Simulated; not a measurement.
## Single-point calculation, with input and output: SiH$_{5}$SO (charge −1)

SiH$_{5}$SO, charge −1, computed with B3LYP/def2-SVP, RKS, dispersion D3(BJ).

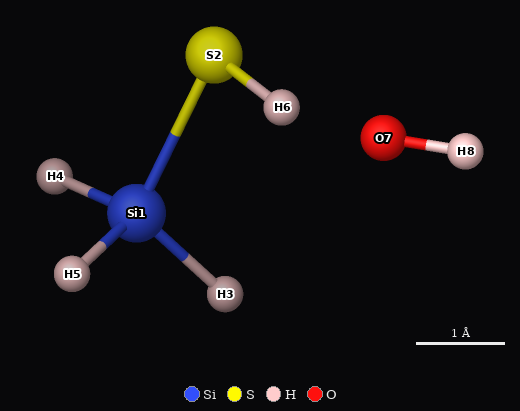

The structure as given in the input (ball-and-stick view, seen at a tilt; atoms are numbered from 1 in the order of the input). Bond lengths as drawn: H–O 0.96 Å, H–S 1.34 Å, H–Si 1.48 Å and S–Si 2.14 Å.

## The input
```yaml
crystal:
  periodic: [false, false, false]
  atoms:
    - symbol: Si
      position_ang: [-0.176830, -0.252720, -0.428320]
    - symbol: S
      position_ang: [0.900270, -0.001920, 1.400480]
    - symbol: H
      position_ang: [-1.636830, -0.063620, -0.233920]
    - symbol: H
      position_ang: [0.101570, -1.647620, -0.844820]
    - symbol: H
      position_ang: [0.292770, 0.691880, -1.473420]
    - symbol: H
      position_ang: [0.519070, 1.273980, 1.579980]
    - symbol: O
      position_ang: [0.825700, 3.894050, 2.182040]
    - symbol: H
      position_ang: [0.285090, 4.404230, 2.795130]
basis:
  gaussian: {orbitals: def2-SVP}
total_charge: -1
hamiltonian: {xc: {name: B3LYP}, dispersion: d3bj}
```

Machine: 1 thread of Intel Xeon @ 2.50GHz (Skylake/Cascade Lake), 189 GiB of memory available, shared host.

Launched with:
```bash
dft run input.yaml --threads 1 --pin off --max-ram 2610MiB --events-out events.jsonl --progress --plain --runs-dir runs
```

## Log
```
Functional definition: B3LYP
  name "B3LYP"
  parameter a0 = 0.2
  parameter ax = 0.72
  parameter ac = 0.81
  exchange = (1 - a0 - ax)*slater_x + ax*b88_x + a0*exact_x
  correlation = (1 - ac)*vwn_rpa_c + ac*lyp_c
718 factors; integrals over basis functions are off by at most 1.1e-3 eV
mean field evaluation 1: about -20830.2681 eV, gradient 4.0e1 eV
mean field evaluation 2: about -20660.9042 eV, gradient 1.6e2 eV
mean field evaluation 4: about -20833.3132 eV, gradient 1.1e1 eV
mean field evaluation 8: about -20833.6695 eV, gradient 2.7e-1 eV
mean field evaluation 16: about -20833.7336 eV, gradient 6.2e-4 eV
mean field -20833.73357059 eV, -765.6255871074 hartree, gradient 3.5e-5 eV, S^2 0.000000; 0 other end points of the search recorded, 0 dependent functions left out
reference -20833.73382651 eV, -765.6255965123 hartree; 22, 22 occupied and 53, 53 virtual orbitals, 718 factors
Total energy: -20833.95919506 eV, -765.6338786535 hartree
```

## Results in brief

```csv
quantity,value
outcome,converged
total energy,−765.633879 hartree
SCF energy,−765.625597 hartree
dispersion energy,−0.008282 hartree
basis functions,75
SCF solution under orbital rotations,stable
wall time,3.6 s
peak memory,0.13 GiB
```
